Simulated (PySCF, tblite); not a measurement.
# C₂H₄O: changes of charge, part 2 of 3

tblite 0.8.0 and PySCF 2.14.0. Atoms count from 0. The steps go on from the part before.

## 10. Geometry optimisation at PBE0-D3(BJ)/def2-SVP

This step treats C₂H₄O+ (doublet), labelled `CC=[O+]` (the label fixes atoms and charge, not where charge and spin sit).

The job: settings as JSON, then the geometry in Å.

```
{"job": {"xc": "PBE0", "basis": "def2-SVP", "d3": "d3bj", "grid": 1, "kind": "geom"}, "charge": 1, "multiplicity": 2}
C     -0.614843    -0.024354    -0.165868
C      0.824531    -0.058534     0.139622
O      1.713491    -0.798169    -0.010093
H     -0.858665     0.827579    -0.809881
H     -1.206653     0.094525     0.748205
H     -0.877872    -0.966759    -0.667818
H      1.033630     0.944889     0.658144
```

The log of the run:

```text
step   0  E = -153.16510048  max force = 0.040772
step   1  E = -153.17188204  max force = 0.010256
step   2  E = -153.17233156  max force = 0.002931
step   3  E = -153.17237999  max force = 0.000932
step   4  E = -153.17238338  max force = 0.000513
step   5  E = -153.17238415  max force = 0.000525
step   6  E = -153.17238547  max force = 0.000561
step   7  E = -153.17238760  max force = 0.000124
optimisation converged
```

It took 16 s on 1 thread of Intel Xeon Platinum 8488C, shared host.

Along the way:

| step | energy from step 0 (eV) | largest force component (eV/Å) |
| --- | --- | --- |
| 0 | 0.0000 | 2.0966 |
| 1 | -0.1845 | 0.5274 |
| 2 | -0.1968 | 0.1507 |
| 3 | -0.1981 | 0.0479 |
| 4 | -0.1982 | 0.0264 |
| 5 | -0.1982 | 0.0270 |
| 6 | -0.1982 | 0.0288 |
| 7 | -0.1983 | 0.0064 |

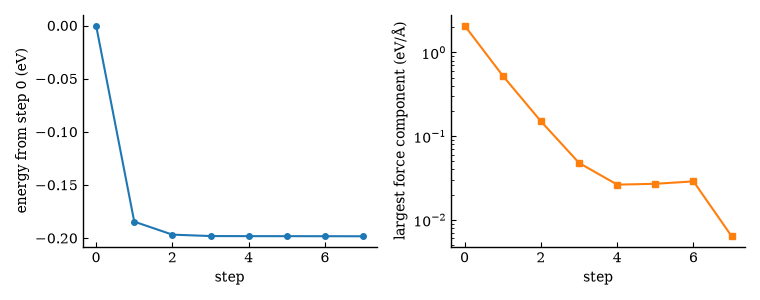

Energy and force, step by step.

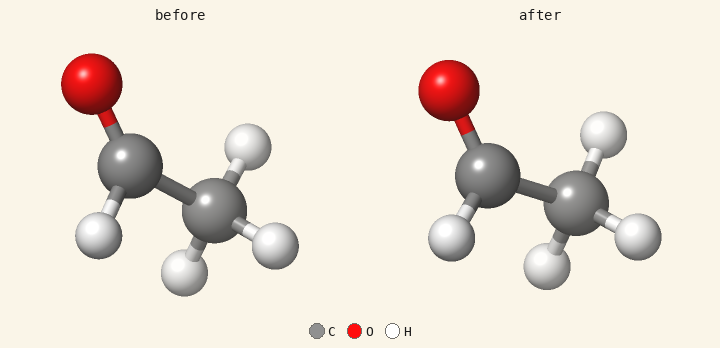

The geometry before (left) and after (right).

Close pairs (by a distance rule), those that changed most:

| bond | before (Å) | after (Å) | change (Å) |
| --- | --- | --- | --- |
| C1–O2 | 1.166 | 1.199 | +0.033 |
| C1–H6 | 1.149 | 1.129 | -0.020 |
| C0–C1 | 1.472 | 1.490 | +0.018 |
| C0–H3 | 1.095 | 1.106 | +0.011 |
| C0–H4 | 1.095 | 1.106 | +0.010 |
| C0–H5 | 1.100 | 1.097 | -0.003 |

The final coordinates are the input of the step that follows.

```csv
at the end point,value
point group (found at 0.08 Å tolerance),Cs
"rotational constants (GHz, main isotopes)","57.342, 10.253, 9.206"
⟨S²⟩,0.758
```

## 11. Harmonic vibrations (C2H4O+ (doublet), CC=[O+]): PBE0-D3(BJ)/def2-SVP

The job: settings as JSON, then the geometry in Å.

```
{"job": {"xc": "PBE0", "basis": "def2-SVP", "d3": "d3bj", "grid": 2, "kind": "hessian"}, "charge": 1, "multiplicity": 2}
C     -0.637441    -0.098806    -0.194595
C      0.790187     0.091112     0.188542
O      1.677468    -0.687409    -0.020046
H     -0.898497     0.759126    -0.841869
H     -1.223670    -0.003675     0.737982
H     -0.795785    -1.062445    -0.693482
H      1.104251     1.036158     0.719876
```

The log of the run:

```text
coarse grid: 5744 points
cycle   1  E = -153.0545135557  dE =  6.353e-01  |g| = 4.045e-01  |ddm| = 1.813e+00
cycle   2  E = -152.8040239406  dE =  2.505e-01  |g| = 9.091e-01  |ddm| = 8.354e-01
cycle   3  E = -153.1400152493  dE = -3.360e-01  |g| = 7.351e-02  |ddm| = 5.801e-01
cycle   4  E = -153.1425273823  dE = -2.512e-03  |g| = 5.492e-02  |ddm| = 1.034e-01
cycle   5  E = -153.1441258648  dE = -1.598e-03  |g| = 1.083e-02  |ddm| = 5.394e-02
cycle   6  E = -153.1442586939  dE = -1.328e-04  |g| = 5.290e-03  |ddm| = 1.931e-02
cycle   7  E = -153.1442907476  dE = -3.205e-05  |g| = 1.491e-03  |ddm| = 9.525e-03
cycle   8  E = -153.1442944846  dE = -3.737e-06  |g| = 4.834e-04  |ddm| = 3.510e-03
final grid: 55112 points
cycle   9  E = -153.1723935367  dE = -2.570e-06  |g| = 5.899e-03  |ddm| = 9.926e-03
cycle  10  E = -153.1723501789  dE =  4.336e-05  |g| = 1.186e-02  |ddm| = 1.124e-02
cycle  11  E = -153.1724087475  dE = -5.857e-05  |g| = 7.395e-04  |ddm| = 7.605e-03
cycle  12  E = -153.1724090398  dE = -2.924e-07  |g| = 1.632e-04  |ddm| = 6.431e-04
cycle  13  E = -153.1724090966  dE = -5.676e-08  |g| = 1.021e-04  |ddm| = 3.918e-04
cycle  14  E = -153.1724091106  dE = -1.402e-08  |g| = 3.485e-05  |ddm| = 2.017e-04
cycle  15  E = -153.1724091127  dE = -2.049e-09  |g| = 9.638e-06  |ddm| = 8.974e-05
cycle  16  E = -153.1724091128  dE = -1.260e-10  |g| = 3.295e-06  |ddm| = 1.980e-05
cycle  17  E = -153.1724091128  dE = -1.552e-11  |g| = 5.330e-07  |ddm| = 7.695e-06
converged SCF energy = -153.1724091128

mode    cm-1
  1     145.0
  2     386.7
  3     752.9
  4     887.0
  5     998.2
  6    1028.7
  7    1147.0
  8    1277.3
  9    1391.9
 10    1397.2
 11    1682.1
 12    2854.2
 13    3036.6
 14    3131.8
 15    3227.5
ZPE 139.628  H(298)-E 152.812  G(298)-E 72.112 kJ/mol  S 270.67 J/(mol K)
```

Run time: 71 s. Hardware: 1 thread of Intel Xeon Platinum 8488C, shared host; peak memory 0.99 GiB.

Zero-point energy 139.63 kJ/mol (xTB gave 131.99).

## 12. Single point (C2H4O): PBE0-D3(BJ)/ma-def2-TZVP

Geometry: PBE0-D3(BJ)/def2-SVP, that of another charge or spin state.

The job, as its differences from that of step 11:

```diff
@@ -1,2 +1,2 @@
-{"job": {"xc": "PBE0", "basis": "def2-SVP", "d3": "d3bj", "grid": 2, "kind": "hessian"}, "charge": 1, "multiplicity": 2}
+{"job": {"kind": "sp", "xc": "PBE0", "basis": "ma-def2-TZVP", "d3": "d3bj", "grid": 2}, "charge": 0, "multiplicity": 1}
 C     -0.637441    -0.098806    -0.194595
```

The log of the run:

```text
coarse grid: 5744 points
cycle   1  E = -153.6030011925  dE =  3.112e-01  |g| = 7.605e-01  |ddm| = 1.764e+00
cycle   2  E = -153.1739353300  dE =  4.291e-01  |g| = 1.659e+00  |ddm| = 2.006e+00
cycle   3  E = -153.7159125759  dE = -5.420e-01  |g| = 1.073e-01  |ddm| = 1.539e+00
cycle   4  E = -153.7179535567  dE = -2.041e-03  |g| = 5.919e-02  |ddm| = 9.516e-02
cycle   5  E = -153.7187564380  dE = -8.029e-04  |g| = 7.069e-03  |ddm| = 3.487e-02
cycle   6  E = -153.7187665128  dE = -1.007e-05  |g| = 1.915e-03  |ddm| = 5.978e-03
cycle   7  E = -153.7187672210  dE = -7.082e-07  |g| = 6.444e-04  |ddm| = 2.256e-03
final grid: 55112 points
cycle   8  E = -153.7140548081  dE = -1.357e-05  |g| = 9.802e-03  |ddm| = 3.466e-02
cycle   9  E = -153.7140030536  dE =  5.175e-05  |g| = 1.937e-02  |ddm| = 1.469e-02
cycle  10  E = -153.7140723283  dE = -6.927e-05  |g| = 1.294e-03  |ddm| = 1.099e-02
cycle  11  E = -153.7140726795  dE = -3.513e-07  |g| = 1.500e-04  |ddm| = 9.637e-04
cycle  12  E = -153.7140726847  dE = -5.156e-09  |g| = 2.906e-05  |ddm| = 1.201e-04
converged SCF energy = -153.7140726847
```

Wall time 2.8 s (1 thread of Intel Xeon Platinum 8488C, shared host); peak memory 0.5 GiB.

## 13. Single point (C₂H₄O+ (doublet), CC=[O+]): PBE0-D3(BJ)/ma-def2-TZVP

Geometry: PBE0-D3(BJ)/def2-SVP.

The job, as its differences from that of step 12:

```diff
@@ -1,2 +1,2 @@
-{"job": {"kind": "sp", "xc": "PBE0", "basis": "ma-def2-TZVP", "d3": "d3bj", "grid": 2}, "charge": 0, "multiplicity": 1}
+{"job": {"kind": "sp", "xc": "PBE0", "basis": "ma-def2-TZVP", "d3": "d3bj", "grid": 2}, "charge": 1, "multiplicity": 2}
 C     -0.637441    -0.098806    -0.194595
```

The log of the run:

```text
final grid: 55112 points
cycle   1  E = -153.1434093372  dE =  1.225e-01  |g| = 7.338e-01  |ddm| = 6.028e-01
cycle   2  E = -152.4260083679  dE =  7.174e-01  |g| = 1.443e+00  |ddm| = 1.155e+00
cycle   3  E = -153.3354012788  dE = -9.094e-01  |g| = 1.471e-01  |ddm| = 9.233e-01
cycle   4  E = -153.3450044739  dE = -9.603e-03  |g| = 6.259e-02  |ddm| = 1.171e-01
cycle   5  E = -153.3470082935  dE = -2.004e-03  |g| = 2.092e-02  |ddm| = 4.125e-02
cycle   6  E = -153.3472541474  dE = -2.459e-04  |g| = 8.922e-03  |ddm| = 1.499e-02
cycle   7  E = -153.3473165650  dE = -6.242e-05  |g| = 2.782e-03  |ddm| = 1.013e-02
cycle   8  E = -153.3473235408  dE = -6.976e-06  |g| = 7.033e-04  |ddm| = 3.285e-03
cycle   9  E = -153.3473241806  dE = -6.398e-07  |g| = 2.711e-04  |ddm| = 8.552e-04
cycle  10  E = -153.3473243641  dE = -1.835e-07  |g| = 9.087e-05  |ddm| = 5.728e-04
cycle  11  E = -153.3473243842  dE = -2.010e-08  |g| = 3.212e-05  |ddm| = 2.002e-04
cycle  12  E = -153.3473243862  dE = -1.997e-09  |g| = 1.284e-05  |ddm| = 7.030e-05
converged SCF energy = -153.3473243862
```

Run time: 6.2 s. Hardware: 1 thread of Intel Xeon Platinum 8488C, shared host; peak memory 0.51 GiB.

## 14. Single point (C2H4O): PBE0-D3(BJ)/ma-def2-TZVP in dimethylsulfoxide

Geometry: PBE0-D3(BJ)/def2-SVP.

The job: settings as JSON, then the geometry in Å.

```
{"job": {"kind": "sp", "xc": "PBE0", "basis": "ma-def2-TZVP", "d3": "d3bj", "grid": 2, "solvent": "dimethylsulfoxide"}, "charge": 0, "multiplicity": 1}
C     -0.623706    -0.039873    -0.166967
C      0.829602     0.026193     0.190976
O      1.633437    -0.835219    -0.042108
H     -0.881972     0.806671    -0.824625
H     -1.237357     0.070876     0.742280
H     -0.853981    -0.990392    -0.666127
H      1.140930     0.971113     0.713037
```

The log of the run:

```text
final grid: 55112 points
cycle   1  E = -153.7232273338  dE = -7.594e-04  |g| = 6.175e-02  |ddm| = 2.343e-01
cycle   2  E = -153.7213540462  dE =  1.873e-03  |g| = 1.212e-01  |ddm| = 9.094e-02
cycle   3  E = -153.7239524974  dE = -2.598e-03  |g| = 2.257e-03  |ddm| = 5.868e-02
cycle   4  E = -153.7239539121  dE = -1.415e-06  |g| = 1.130e-03  |ddm| = 4.221e-03
cycle   5  E = -153.7239542331  dE = -3.210e-07  |g| = 3.811e-04  |ddm| = 1.407e-03
cycle   6  E = -153.7239542685  dE = -3.536e-08  |g| = 5.698e-05  |ddm| = 3.882e-04
cycle   7  E = -153.7239542691  dE = -6.250e-10  |g| = 1.410e-05  |ddm| = 5.226e-05
converged SCF energy = -153.7239542691
```

Wall time 2.9 s (1 thread of Intel Xeon Platinum 8488C, shared host); peak memory 0.52 GiB.

## 15. Single point (C₂H₄O+ (doublet), CC=[O+]): PBE0-D3(BJ)/ma-def2-TZVP in dimethylsulfoxide

Geometry: PBE0-D3(BJ)/def2-SVP.

The job: settings as JSON, then the geometry in Å.

```
{"job": {"kind": "sp", "xc": "PBE0", "basis": "ma-def2-TZVP", "d3": "d3bj", "grid": 2, "solvent": "dimethylsulfoxide"}, "charge": 1, "multiplicity": 2}
C     -0.637441    -0.098806    -0.194595
C      0.790187     0.091112     0.188542
O      1.677468    -0.687409    -0.020046
H     -0.898497     0.759126    -0.841869
H     -1.223670    -0.003675     0.737982
H     -0.795785    -1.062445    -0.693482
H      1.104251     1.036158     0.719876
```

The log of the run:

```text
final grid: 55112 points
cycle   1  E = -153.4553402268  dE = -3.718e-04  |g| = 3.727e-02  |ddm| = 1.045e-01
cycle   2  E = -153.4539149574  dE =  1.425e-03  |g| = 7.248e-02  |ddm| = 4.785e-02
cycle   3  E = -153.4558873007  dE = -1.972e-03  |g| = 2.318e-03  |ddm| = 3.091e-02
cycle   4  E = -153.4558898535  dE = -2.553e-06  |g| = 9.497e-04  |ddm| = 1.976e-03
cycle   5  E = -153.4558904358  dE = -5.823e-07  |g| = 3.970e-04  |ddm| = 7.886e-04
cycle   6  E = -153.4558905686  dE = -1.329e-07  |g| = 1.383e-04  |ddm| = 4.005e-04
cycle   7  E = -153.4558905913  dE = -2.263e-08  |g| = 4.763e-05  |ddm| = 1.978e-04
cycle   8  E = -153.4558905944  dE = -3.169e-09  |g| = 1.251e-05  |ddm| = 8.051e-05
converged SCF energy = -153.4558905944
```

It took 4.9 s on 1 thread of Intel Xeon Platinum 8488C, shared host; peak memory 0.52 GiB.

## 16. Single point (C₂H₄O): PBE0-D3(BJ)/ma-def2-TZVP in tetrahydrofuran

Geometry: PBE0-D3(BJ)/def2-SVP.

The job: settings as JSON, then the geometry in Å.

```
{"job": {"kind": "sp", "xc": "PBE0", "basis": "ma-def2-TZVP", "d3": "d3bj", "grid": 2, "solvent": "tetrahydrofuran"}, "charge": 0, "multiplicity": 1}
C     -0.623706    -0.039873    -0.166967
C      0.829602     0.026193     0.190976
O      1.633437    -0.835219    -0.042108
H     -0.881972     0.806671    -0.824625
H     -1.237357     0.070876     0.742280
H     -0.853981    -0.990392    -0.666127
H      1.140930     0.971113     0.713037
```

The log of the run:

```text
final grid: 55112 points
cycle   1  E = -153.7220126775  dE = -4.854e-04  |g| = 5.368e-02  |ddm| = 2.002e-01
cycle   2  E = -153.7205253810  dE =  1.487e-03  |g| = 1.071e-01  |ddm| = 8.097e-02
cycle   3  E = -153.7225639266  dE = -2.039e-03  |g| = 2.180e-03  |ddm| = 5.259e-02
cycle   4  E = -153.7225651157  dE = -1.189e-06  |g| = 9.501e-04  |ddm| = 3.225e-03
cycle   5  E = -153.7225653390  dE = -2.233e-07  |g| = 2.964e-04  |ddm| = 9.913e-04
cycle   6  E = -153.7225653603  dE = -2.130e-08  |g| = 4.991e-05  |ddm| = 2.915e-04
cycle   7  E = -153.7225653608  dE = -4.813e-10  |g| = 1.123e-05  |ddm| = 4.424e-05
converged SCF energy = -153.7225653608
```

Wall time 2.4 s (1 thread of Intel Xeon Platinum 8488C, shared host); peak memory 0.52 GiB.

## 17. Single point (C₂H₄O+ (doublet), CC=[O+]): PBE0-D3(BJ)/ma-def2-TZVP in tetrahydrofuran

Geometry: PBE0-D3(BJ)/def2-SVP.

The job: settings as JSON, then the geometry in Å.

```
{"job": {"kind": "sp", "xc": "PBE0", "basis": "ma-def2-TZVP", "d3": "d3bj", "grid": 2, "solvent": "tetrahydrofuran"}, "charge": 1, "multiplicity": 2}
C     -0.637441    -0.098806    -0.194595
C      0.790187     0.091112     0.188542
O      1.677468    -0.687409    -0.020046
H     -0.898497     0.759126    -0.841869
H     -1.223670    -0.003675     0.737982
H     -0.795785    -1.062445    -0.693482
H      1.104251     1.036158     0.719876
```

The log of the run:

```text
final grid: 55112 points
cycle   1  E = -153.4426764714  dE = -2.344e-04  |g| = 3.214e-02  |ddm| = 8.799e-02
cycle   2  E = -153.4415711222  dE =  1.105e-03  |g| = 6.343e-02  |ddm| = 4.172e-02
cycle   3  E = -153.4430862928  dE = -1.515e-03  |g| = 1.982e-03  |ddm| = 2.714e-02
cycle   4  E = -153.4430881808  dE = -1.888e-06  |g| = 7.736e-04  |ddm| = 1.678e-03
cycle   5  E = -153.4430885618  dE = -3.810e-07  |g| = 3.227e-04  |ddm| = 6.235e-04
cycle   6  E = -153.4430886513  dE = -8.946e-08  |g| = 1.147e-04  |ddm| = 3.283e-04
cycle   7  E = -153.4430886666  dE = -1.536e-08  |g| = 3.927e-05  |ddm| = 1.648e-04
cycle   8  E = -153.4430886687  dE = -2.070e-09  |g| = 1.113e-05  |ddm| = 6.331e-05
converged SCF energy = -153.4430886687
```

Run time: 4.4 s. Hardware: 1 thread of Intel Xeon Platinum 8488C, shared host; peak memory 0.52 GiB.

## 18. Single point (C2H4O− (doublet)): PBE0-D3(BJ)/ma-def2-TZVP

Geometry: PBE0-D3(BJ)/def2-SVP, that of another charge or spin state.

The job: settings as JSON, then the geometry in Å.

```
{"job": {"kind": "sp", "xc": "PBE0", "basis": "ma-def2-TZVP", "d3": "d3bj", "grid": 2}, "charge": -1, "multiplicity": 2}
C     -0.623706    -0.039873    -0.166967
C      0.829602     0.026193     0.190976
O      1.633437    -0.835219    -0.042108
H     -0.881972     0.806671    -0.824625
H     -1.237357     0.070876     0.742280
H     -0.853981    -0.990392    -0.666127
H      1.140930     0.971113     0.713037
```

The log of the run:

```text
final grid: 55112 points
cycle   1  E = -153.3498336631  dE =  2.577e-01  |g| = 7.641e-01  |ddm| = 2.042e+01
cycle   2  E = -152.7787765972  dE =  5.711e-01  |g| = 1.398e+00  |ddm| = 2.041e+01
cycle   3  E = -153.6074595969  dE = -8.287e-01  |g| = 2.927e-01  |ddm| = 1.051e+00
cycle   4  E = -153.6437103581  dE = -3.625e-02  |g| = 2.408e-01  |ddm| = 3.859e+01
cycle   5  E = -153.6670245999  dE = -2.331e-02  |g| = 1.672e-01  |ddm| = 1.449e+01
cycle   6  E = -153.6795821769  dE = -1.256e-02  |g| = 8.848e-02  |ddm| = 1.283e+01
cycle   7  E = -153.6851036459  dE = -5.521e-03  |g| = 1.761e-02  |ddm| = 1.144e+01
cycle   8  E = -153.6853662868  dE = -2.626e-04  |g| = 5.817e-03  |ddm| = 1.879e+00
cycle   9  E = -153.6854361658  dE = -6.988e-05  |g| = 2.257e-03  |ddm| = 1.428e+00
cycle  10  E = -153.6854498747  dE = -1.371e-05  |g| = 9.844e-04  |ddm| = 1.720e+00
cycle  11  E = -153.6854556978  dE = -5.823e-06  |g| = 3.052e-04  |ddm| = 1.517e+00
cycle  12  E = -153.6854563553  dE = -6.575e-07  |g| = 1.104e-04  |ddm| = 3.609e-01
cycle  13  E = -153.6854565956  dE = -2.403e-07  |g| = 7.191e-05  |ddm| = 1.098e-01
cycle  14  E = -153.6854567528  dE = -1.573e-07  |g| = 5.497e-05  |ddm| = 6.469e-02
cycle  15  E = -153.6854568886  dE = -1.358e-07  |g| = 4.698e-05  |ddm| = 4.924e-02
cycle  16  E = -153.6854570049  dE = -1.163e-07  |g| = 4.040e-05  |ddm| = 6.308e-02
cycle  17  E = -153.6854570878  dE = -8.291e-08  |g| = 1.628e-05  |ddm| = 5.980e-02
cycle  18  E = -153.6854571033  dE = -1.544e-08  |g| = 7.079e-06  |ddm| = 3.188e-02
cycle  19  E = -153.6854571045  dE = -1.238e-09  |g| = 4.009e-06  |ddm| = 1.546e-02
converged SCF energy = -153.6854571045
```

It took 8.9 s on 1 thread of Intel Xeon Platinum 8488C, shared host; peak memory 0.51 GiB.

## 19. Geometry optimisation with GFN2-xTB

This step treats C2H4O− (doublet), labelled `C[CH][O-]` (the label fixes atoms and charge, not where charge and spin sit).

The job: settings as JSON, then the geometry in Å.

```
{"job": {"kind": "relax", "xc": "GFN2-xTB", "basis": "xTB"}, "charge": -1, "multiplicity": 2}
C     -0.607500    -0.046000    -0.172200
C      0.818900     0.034800     0.168000
O      1.650900    -0.842800    -0.038900
H     -0.884500     0.821300    -0.845200
H     -1.240600     0.067000     0.753600
H     -0.865000    -0.992100    -0.674900
H      1.141400     0.976900     0.702000
```

The log of the run:

```text
step      E/eV     max force
  0    -284.69851    6.129
  1    -284.82277    4.074
  2    -284.95701    1.393
  3    -284.97984    0.524
  4    -284.98774    0.398
  5    -284.99694    0.148
  6    -284.99774    0.136
  7    -284.99931    0.136
  8    -285.00017    0.144
  9    -285.00121    0.088
 10    -285.00187    0.095
 11    -285.00281    0.116
 12    -285.00440    0.216
 13    -285.00687    0.289
 14    -285.00972    0.301
 15    -285.01547    0.203
 16    -285.01771    0.186
 17    -285.02114    0.180
 18    -285.02325    0.187
 19    -285.02594    0.196
 20    -285.02691    0.181
 21    -285.02849    0.101
 22    -285.02894    0.071
 23    -285.02934    0.051
 24    -285.02963    0.049
 25    -285.02989    0.047
 26    -285.03006    0.038
 27    -285.03023    0.047
 28    -285.03049    0.061
 29    -285.03096    0.082
 30    -285.03172    0.107
 31    -285.03275    0.131
 32    -285.03405    0.184
 33    -285.03580    0.223
 34    -285.03814    0.205
 35    -285.03995    0.138
 36    -285.04084    0.113
 37    -285.04120    0.040
 38    -285.04142    0.082
 39    -285.04155    0.032
 40    -285.04161    0.009
```

Step by step: (not every step is listed)

```
step  energy from step 0 (eV)  largest force (eV/Å)
   0                   0.0000                6.1290
   1                  -0.1243                4.0740
   2                  -0.2585                1.3928
   3                  -0.2813                0.5242
   4                  -0.2892                0.3980
   5                  -0.2984                0.1480
   6                  -0.2992                0.1361
   7                  -0.3008                0.1363
   8                  -0.3017                0.1439
  10                  -0.3034                0.0947
  12                  -0.3059                0.2157
  14                  -0.3112                0.3013
  16                  -0.3192                0.1858
  18                  -0.3247                0.1869
  20                  -0.3284                0.1811
  22                  -0.3304                0.0714
  24                  -0.3311                0.0486
  26                  -0.3315                0.0377
  28                  -0.3320                0.0613
  30                  -0.3332                0.1075
  32                  -0.3355                0.1837
  34                  -0.3396                0.2054
  35                  -0.3414                0.1382
  36                  -0.3423                0.1129
  37                  -0.3427                0.0403
  38                  -0.3429                0.0819
  39                  -0.3430                0.0323
  40                  -0.3431                0.0091
```

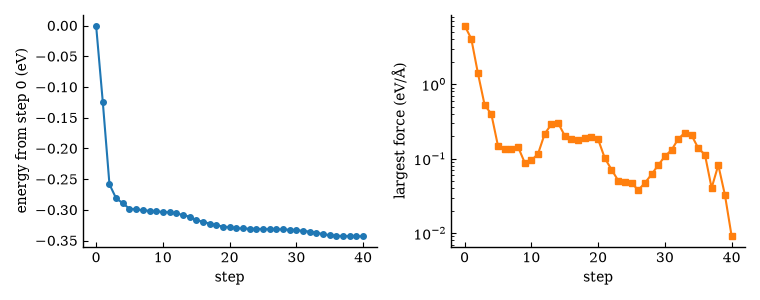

Energy and force, step by step.

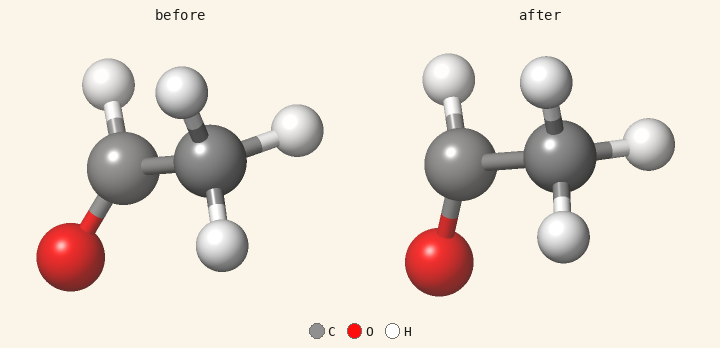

Before and after, at one scale.

Distances of close pairs at the start and the end, largest changes first:

```
 bond  before (Å)  after (Å)  change (Å)
C1–O2       1.227      1.311      +0.085
C0–C1       1.469      1.519      +0.050
C0–H3       1.132      1.100      -0.032
C0–H4       1.127      1.115      -0.013
C0–H5       1.102      1.093      -0.009
C1–H6       1.130      1.123      -0.007
```

The next job starts from the end point, and lists it.

## 20. Harmonic vibrations with GFN2-xTB

The job: settings as JSON, then the geometry in Å.

```
{"job": {"kind": "ir", "xc": "GFN2-xTB", "basis": "xTB"}, "charge": -1, "multiplicity": 2}
C     -0.613588    -0.013616    -0.184005
C      0.887855     0.093051     0.020122
O      1.618238    -0.973508     0.241033
H     -0.999174     0.877188    -0.701020
H     -1.206381    -0.112707     0.754681
H     -0.842421    -0.891518    -0.792887
H      1.169091     1.040287     0.554386
```

The log of the run:

```text
mode    cm-1     km/mol
  1     151.5      0.55
  2     412.2      8.27
  3     590.1      9.03
  4     901.6      5.07
  5     979.9     13.22
  6    1042.8     31.00
  7    1315.2     12.15
  8    1363.6     46.96
  9    1413.0    201.32
 10    1497.0      9.55
 11    1524.0     19.44
 12    2470.5    575.70
 13    2580.9    326.47
 14    2849.4    206.54
 15    2955.7    114.04
ZPE 131.872  H(298)-E 145.108  G(298)-E 64.110 kJ/mol  S 271.67 J/(mol K)
```

Which atoms move in the most intense modes:

| cm⁻¹ | km/mol | atoms |
| --- | --- | --- |
| 1043 | 31.0 | C1 28 %, H5 26 %, C0 21 %, H3 14 % |
| 1364 | 47.0 | H3 29 %, H5 29 %, H4 26 %, C0 15 % |
| 1413 | 201.3 | C1 59 %, O2 27 % |
| 1524 | 19.4 | H4 48 %, H3 24 %, H5 21 % |
| 2470 | 575.7 | H6 94 % |
| 2581 | 326.5 | H4 91 % |
| 2849 | 206.5 | H3 92 % |
| 2956 | 114.0 | H5 93 % |

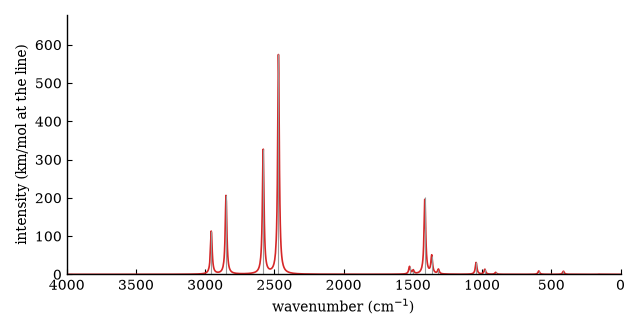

The infrared spectrum from these modes, unscaled. Lines are broadened to a width of 14 cm⁻¹ (Lorentzian).

(Part 2 of 3 ends here.)
